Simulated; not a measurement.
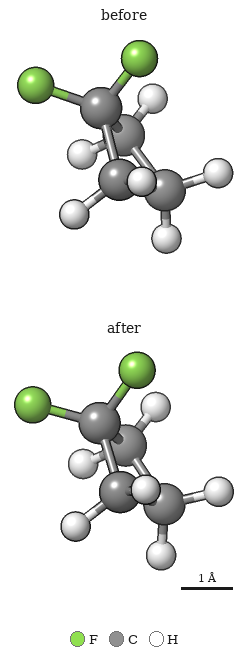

The structure of C₄H₆F₂ (coarse preliminary run) before (top) and after (bottom) a relaxation, at one scale.

Style: ball-and-stick. Shown from a free direction.

The start comes from a force field.

These are results of RKS PBE-D4/def2-SVP, not measurements.

Input
```yaml
crystal:
  periodic: [false, false, false]
  atoms:
    - {symbol: F, position_ang: [-0.392000, -2.114800, 0.726300]}
    - {symbol: C, position_ang: [0.164200, -0.875100, 0.570800]}
    - {symbol: F, position_ang: [1.208200, -0.873000, 1.381900]}
    - {symbol: C, position_ang: [0.525200, -0.419200, -0.887000]}
    - {symbol: C, position_ang: [0.073200, 0.991600, -0.471900]}
    - {symbol: C, position_ang: [-0.750900, 0.383300, 0.682600]}
    - {symbol: H, position_ang: [1.508000, -0.556000, -1.220800]}
    - {symbol: H, position_ang: [-0.190900, -0.856800, -1.625100]}
    - {symbol: H, position_ang: [-0.491700, 1.597700, -1.142800]}
    - {symbol: H, position_ang: [0.924600, 1.595200, -0.080800]}
    - {symbol: H, position_ang: [-0.724300, 0.898700, 1.659500]}
    - {symbol: H, position_ang: [-1.776600, 0.173300, 0.441300]}
basis:
  gaussian: {orbitals: def2-SVP}
hamiltonian: {xc: pbe, dispersion: d4}
relax: {f_tol: 0.03, max_steps: 200}
```

Describe what moved and what it gained.

The largest move after the best rigid fit is that of F1, 0.16 Å. Largest moves by element: F 0.16 Å, H 0.13 Å, C 0.07 Å. Near-neighbour distances that change, for instance: C4–H7 1.047 → 1.107 Å, C2–F3 1.322 → 1.372 Å, C5–H9 1.066 → 1.106 Å, C2–C4 1.570 → 1.538 Å. Among the angles between lasting bonds that change: C4–C5–H9 120.5° → 116.7°, C4–C2–C6 88.1° → 90.9°, F3–C2–C6 114.7° → 112.0°. After 5 accepted moves (6 points after the start) the energy has fallen by 22.8 kJ/mol. The largest force component goes from 2.3 to 0.02 eV/Å. The line search rejected the trial step at point 2 of the run, counted from 0. The run took about 30 core-seconds on a shared host.
